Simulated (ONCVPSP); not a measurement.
**An ONCV potential for Si, from input to tests**

Aim: build the potential from the settings below, then test how well it stands in for the atom: other configurations, scattering, ghost states and the plane-wave cutoff that it needs.

Program: ONCVPSP 4.0.1.1 (patched build). Reference atom: PBE, scalar-relativistic, spherical and spin-unpolarised. All values are calculated.

## 1. Starting point

The settings as typed:

```json
{
 "element": "silicon (Si, Z = 14)",
 "type": "optimised norm-conserving Vanderbilt (ONCV)",
 "frozen core": "[Ne]",
 "valence charge": "4",
 "reference configuration": "3s2 3p2",
 "partial waves": "3s: rc 1.40 bohr, ncon 4, nbas 9, qcut 3.6 1/bohr, 3 projectors, debl 1.1 Ha; 3p: rc 1.95 bohr, ncon 4, nbas 8, qcut 3.4 1/bohr, 2 projectors, debl 2.3 Ha",
 "local potential": "polynomial inside 0.85 bohr (lpopt 1, dvloc0 0 Ha)",
 "core correction": "not asked for"
}
```

An earlier all-electron run gives the scale for the radii.

All-electron outer shells of the reference configuration (PBE, scalar-relativistic, ld1.x):

```csv
shell,level (eV),outermost node (bohr),outermost maximum (bohr)
2s,-139.50,0.15,0.45
2p,-95.56,–,0.39
3s,-10.81,0.72,1.80
3p,-4.08,0.72,2.17
```

## 2. Generating the potential

The input, Si.dat:

```
# ATOM AND REFERENCE CONFIGURATION
# atsym  z   nc   nv     iexc    psfile
  Si 14.00    3    2        4      upf
#
#   n    l    f
    1    0    2.00
    2    0    2.00
    2    1    6.00
    3    0    2.00
    3    1    2.00
#
# PSEUDOPOTENTIAL AND OPTIMIZATION
# lmax
    1
#
#   l,   rc,      ep,       ncon, nbas, qcut
    0    1.40    0.00    4    9    3.60
    1    1.95    0.00    4    8    3.40
#
# LOCAL POTENTIAL
# lloc, lpopt,  rc(5),   dvloc0
    4    1    0.85    0.00
#
# VANDERBILT-KLEINMAN-BYLANDER PROJECTORs
# l, nproj, debl
    0    3    1.10
    1    2    2.30
#
# MODEL CORE CHARGE
# icmod, fcfact, rcfact
    0    0.00    0.00
#
# LOG DERIVATIVE ANALYSIS
# epsh1, epsh2, depsh
   -2.00    5.00    0.02
#
# OUTPUT GRID
# rlmax, drl
    6.00    0.01
#
# TEST CONFIGURATIONS
# ncnf
    4
# nvcnf
#   n    l    f
    2
    3    0    2.00
    3    1    1.00
#
    2
    3    0    2.00
    3    1    0.00
#
    2
    3    0    1.00
    3    1    0.00
#
    2
    3    0    0.00
    3    1    4.00
#
```

Launch:

```bash
$ oncvpsp.x < Si.dat > Si.out
```

The output, Si.out (without the consistency checks and plot data):

```text
ONCVPSP  (Optimized Norm-Conservinng Vanderbilt PSeudopotential)
scalar-relativistic version 4.0.1.1, modified

#   n    l    f        energy (Ha)
    1    0    2.00    -6.5631993E+01
    2    0    2.00    -5.1265474E+00
    2    1    6.00    -3.5117357E+00
    3    0    2.00    -3.9736459E-01
    3    1    2.00    -1.4998149E-01

Reference configufation results
  iterations    26
  all-electron total energy (Ha)   -2.89836820D+02

Begin loop to  construct optimized pseudo wave functions
and semi-local pseudopoentials for all angular momenta

   Wellstate for l =  0  n =  4
     eigenvalue =   0.7026
     asymptotic potential =   1.2026
     half-point radius =  3.7130

   Wellstate for l =  0  n =  5
     eigenvalue =   1.8026
     asymptotic potential =   2.3026
     half-point radius =  4.0139

Calculating optimized projector #   1

 for l=   0

    Fraction of norm inside rc  0.168717
    Optimizing pswf for qcut=   3.60 a_B^-1,  ecut=   6.48 Ha
    Residual kinetic energy error=  2.36D-03 Ha

    Energy error per electron        Cutoff
         Ha          eV             Ha
         0.01000     0.27211        4.78
         0.00100     0.02721        7.80
         0.00010     0.00272       33.44
         0.00001     0.00027      113.06

Calculating optimized projector #   2

 for l=   0

    Fraction of norm inside rc  0.117815
    Optimizing pswf for qcut=   3.60 a_B^-1,  ecut=   6.48 Ha
    Residual kinetic energy error=  9.95D-03 Ha

    Energy error per electron        Cutoff
         Ha          eV             Ha
         0.01000     0.27211        6.64
         0.00100     0.02721       65.39
         0.00010     0.00272      150.60
         0.00001     0.00027      170.85

Calculating optimized projector #   3

 for l=   0

    Fraction of norm inside rc  0.088684
    Optimizing pswf for qcut=   3.60 a_B^-1,  ecut=   6.48 Ha
    Residual kinetic energy error=  1.96D-02 Ha

    Energy error per electron        Cutoff
         Ha          eV             Ha
         0.01000     0.27211       13.34
         0.00100     0.02721       96.81
         0.00010     0.00272      194.41
         0.00001     0.00027      243.12

   Wellstate for l =  1  n =  5
     eigenvalue =   2.1500
     asymptotic potential =   2.6500
     half-point radius =  3.9419

Calculating optimized projector #   1

 for l=   1

    Fraction of norm inside rc  0.263207
    Optimizing pswf for qcut=   3.40 a_B^-1,  ecut=   5.79 Ha
    Residual kinetic energy error=  1.81D-04 Ha

    Energy error per electron        Cutoff
         Ha          eV             Ha
         0.01000     0.27211        2.07
         0.00100     0.02721        3.10
         0.00010     0.00272        7.74
         0.00001     0.00027       44.17

Calculating optimized projector #   2

 for l=   1

    Fraction of norm inside rc  0.136526
    Optimizing pswf for qcut=   3.40 a_B^-1,  ecut=   5.79 Ha
    Residual kinetic energy error=  2.73D-03 Ha

    Energy error per electron        Cutoff
         Ha          eV             Ha
         0.01000     0.27211        4.61
         0.00100     0.02721        7.60
         0.00010     0.00272       18.91
         0.00001     0.00027       49.35

Construct Vanderbilt / Kleinmman-Bylander projectors

B matrix Hermiticity error, ll=   0
   1   2    4.1644E-05
   1   3   -8.1831E-05
   2   3    3.8242E-05

  Orthonormal projector coefficients -9.5414E+01  1.5961E+01  3.0494E+00

B matrix Hermiticity error, ll=   1
   1   2   -7.5976E-05

  Orthonormal projector coefficients  3.9214E+00  3.7834E-01

Pseudoatom total energy   -3.741823

Diagnostic tests using Vanderbilt-Kleinman-Bylander pseudopotentials
  1 or more projectors used as specified by nproj input data

   l    rcore       rmatch      e in        delta e   norm test  slope test

   0   1.4082179   1.4509745  -0.3973646   0.0000006   1.0000240   1.0000171
   0   1.4082179   1.4509745   0.7026354   0.0000142   1.0001430   1.0001430
   0   1.4082179   1.4509745   1.8026354   0.0000196   1.0001859   1.0001859

   1   1.9568557   2.0162701  -0.1499815   0.0000002   1.0000143   0.9999994
   1   1.9568557   2.0162701   2.1500185   0.0000063   1.0001518   1.0001518

 Testing for bound ghosts
   n   l    E NL Schr. Eq   E Basis Diag.   E Cutoff

       0                       -4.794218    224.17  WARNING - GHOST(-)
   1   0       -0.397364       -0.364341    224.17

   2   1       -0.149981       -0.135923     78.52

 Testing for highly-localized positive-energy ghosts
       l    <radius>/rc     E Basis Diag.   E Cutoff

       0        0.473580       14.755719    224.17  WARNING - GHOST(+)

       0        0.490507       41.058765    224.17  WARNING - GHOST(+)

       0        0.382603       71.324068    224.17  WARNING - GHOST(+)

       0        0.920275      109.944676    224.17  WARNING - GHOST(+)

Test configuration 0

   n   l     f        eae           eps        diff
   1   0  2.0000  -65.63199305
   2   0  2.0000   -5.12654738
   2   1  6.0000   -3.51173570
   3   0  2.0000   -0.39736459   -0.39736400    5.82D-07
   3   1  2.0000   -0.14998149   -0.14998126    2.31D-07

    Total energies and differences
      AE_ref= -2.89836820D+02  AE_tst= -2.89836820D+02  dif=  0.00D+00
      PS_ref= -3.74182295D+00  PS_tst= -3.74182295D+00  dif=  1.24D-14
      PSP excitation error= -1.24D-14

Test configuration 1

   n   l     f        eae           eps        diff
   1   0  2.0000  -65.98789348
   2   0  2.0000   -5.47570426
   2   1  6.0000   -3.86146401
   3   0  2.0000   -0.69950321   -0.69953098   -2.78D-05
   3   1  1.0000   -0.42834919   -0.42846185   -1.13D-04

    Total energies and differences
      AE_ref= -2.89836820D+02  AE_tst= -2.89552380D+02  dif=  2.84D-01
      PS_ref= -3.74182295D+00  PS_tst= -3.45731878D+00  dif=  2.85D-01
      PSP excitation error= -6.39D-05

Test configuration 2

   n   l     f        eae           eps        diff
   1   0  2.0000  -66.43699071
   2   0  2.0000   -5.90942986
   2   1  6.0000   -4.29635628
   3   0  2.0000   -1.04868596   -1.04837143    3.15D-04

    Total energies and differences
      AE_ref= -2.89836820D+02  AE_tst= -2.88964655D+02  dif=  8.72D-01
      PS_ref= -3.74182295D+00  PS_tst= -2.86944558D+00  dif=  8.72D-01
      PSP excitation error= -2.12D-04

Test configuration 3

   n   l     f        eae           eps        diff
   1   0  2.0000  -67.01663042
   2   0  2.0000   -6.46352154
   2   1  6.0000   -4.85157200
   3   0  1.0000   -1.45115744   -1.44431150    6.85D-03

    Total energies and differences
      AE_ref= -2.89836820D+02  AE_tst= -2.87716225D+02  dif=  2.12D+00
      PS_ref= -3.74182295D+00  PS_tst= -1.62342904D+00  dif=  2.12D+00
      PSP excitation error=  2.20D-03

Test configuration 4

   n   l     f        eae           eps        diff
   1   0  2.0000  -65.75312061
   2   0  2.0000   -5.24419510
   2   1  6.0000   -3.62854235
   3   1  4.0000   -0.19105068   -0.19088396    1.67D-04

    Total energies and differences
      AE_ref= -2.89836820D+02  AE_tst= -2.89330472D+02  dif=  5.06D-01
      PS_ref= -3.74182295D+00  PS_tst= -3.23579557D+00  dif=  5.06D-01
      PSP excitation error=  3.21D-04
```

Run time: 2.2 s. Hardware: 1 thread of Intel Xeon 6975P-C, shared host.

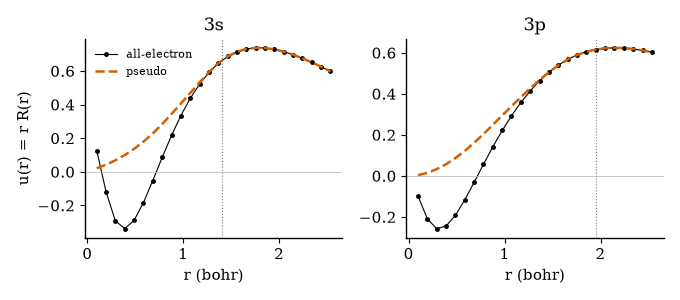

Bound waves of the atom and their pseudo partners (3s, 3p), with the matching radii dotted. The curves join 26 sampled radii.

## 3. The configuration tests of the same run

Energies count from the reference configuration 3s2 3p2; the error is all-electron less pseudo.

| valence configuration | charge | ΔE all-electron (eV) | error AE − PS (meV) |
| --- | --- | --- | --- |
| 3s2 3p1 | +1 | 7.740 | -1.7 |
| 3s2 3p0 | +2 | 23.733 | -5.8 |
| 3s1 3p0 | +3 | 57.704 | +60 |
| 3s0 3p4 | 0 | 13.778 | +8.7 |

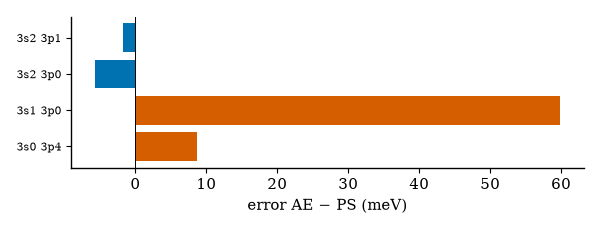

Error of the potential in each test configuration.

## 4. Logarithmic derivatives

Taken from the files of the generation run. The phase is arctan(r·R′/R) of the radial function R, unwrapped, with energies in Ha. A pole is an energy at which the radial function vanishes at the test radius. The pseudo phase is shifted by a multiple of π to meet the all-electron one at the reference energy. Levels narrower than the energy grid can be missing from the poles. The last column is the largest difference on the grid between −0.5 and +0.5 Ha.

```tsv
channel	radius (bohr)	reference (Ha)	poles AE	poles PS	window around the reference with phases within 0.05 rad (Ha)	largest difference near zero (rad)
s	1.43	-0.40	4.45	4.46	the whole range	0.000
p	1.98	-0.15	1.55	1.55	below 3.4	0.000
```

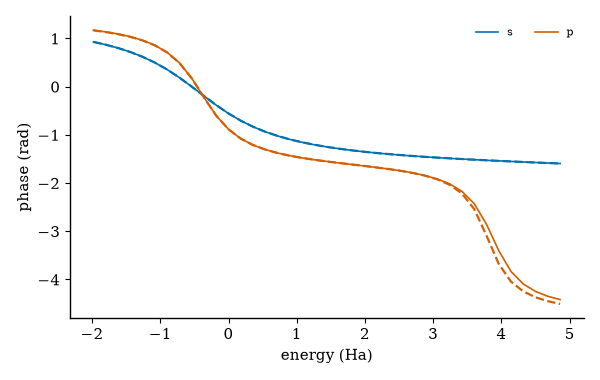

All-electron (solid) and pseudo (dashed) phases against energy.

## 5. Plane-wave cutoff and ghosts

Read off the output, the cutoffs (Ha) at which the residual kinetic energy of the hardest occupied pseudo-wave falls to 1 and 0.1 mHa per electron: 7.8 Ha and 33 Ha.

The program's own ghost test: GHOST(-) flagged for s at -130.5 eV; GHOST(+) flagged for s at 401.5 eV, s at 1117.3 eV, s at 1940.8 eV, s at 2991.7 eV.

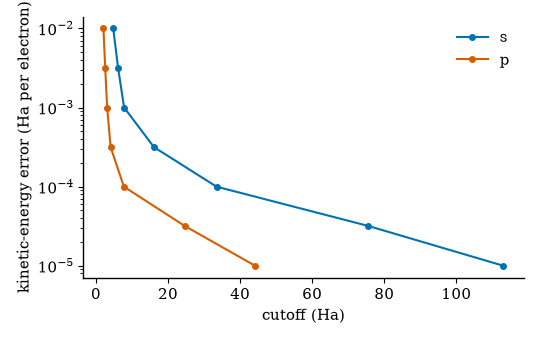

Convergence profile of the first projector's wave in each channel.

## 6. What came out

```
                                                quantity                                                  value
  cutoffs for 1 and 0.1 mHa per electron, occupied waves                                       7.8 Ha and 33 Ha
                                            bound ghosts                                        s at -130.46 eV
                                          GHOST(+) flags  s at 402 eV, s at 1117 eV, s at 1941 eV, s at 2992 eV
                            largest test error (AE − PS)                                   +60 meV, for 3s1 3p0
largest phase difference near zero energy, channels read                                              0.000 rad
```

In words: It has a bound ghost (s), a state that the atom doesn't have, and that rules the file out. By total energies transferability is fair: the largest error is 60 meV on 57.7 eV, for 3s1 3p0. That test lies far up in energy; among those under 40 eV, nearer to bonding, the largest error is 8.7 meV. It counts as soft on the atom, with 7.8 Ha needed at the looser tolerance. The tighter tolerance needs 33 Ha, and converged work needs a cutoff nearer that. At the looser tolerance the 3s wave is the slowest; 3p needs 3 Ha. Near zero energy the phases of the channels with partial waves agree within 0.001 rad. The program also flags highly localised states, GHOST(+) (s).
